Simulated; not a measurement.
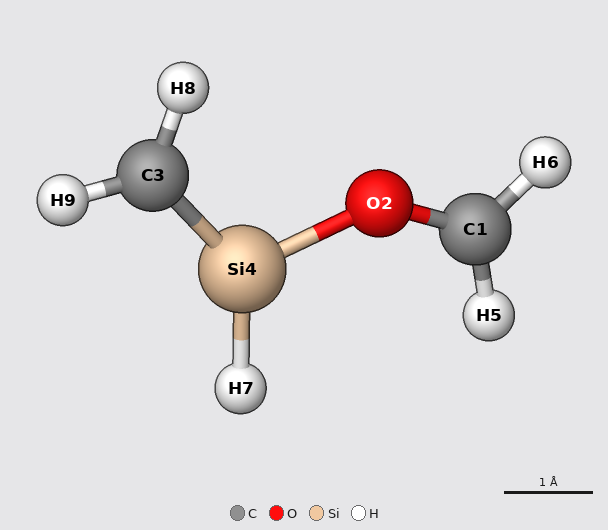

The view is orthographic, and the bar gives the scale. The species has charge +1 and is a spin singlet. The geometry was computed by an optimisation with PBE-D4/def2-SVP. No frequency run is at hand to confirm it as a minimum.

Reconstruct the coordinates (Å) as seen: x to the right, y up, z towards the viewer, origin at the mean of the atomic positions.

```xyz
9
C2H5OSi
C    1.92  -0.04  -0.75
O    0.82   0.26  -0.20
C   -1.78   0.57   0.93
Si  -0.75  -0.50   0.07
H    2.07  -1.03  -1.25
H    2.72   0.72  -0.72
H   -0.77  -1.86  -0.51
H   -1.43   1.58   1.23
H   -2.81   0.29   1.21
```

Time and hardware: the run behind this (9 atoms in its input) needed 17 s of wall time on 2 threads of Intel Xeon. The host was shared with other jobs. The program was a development build.
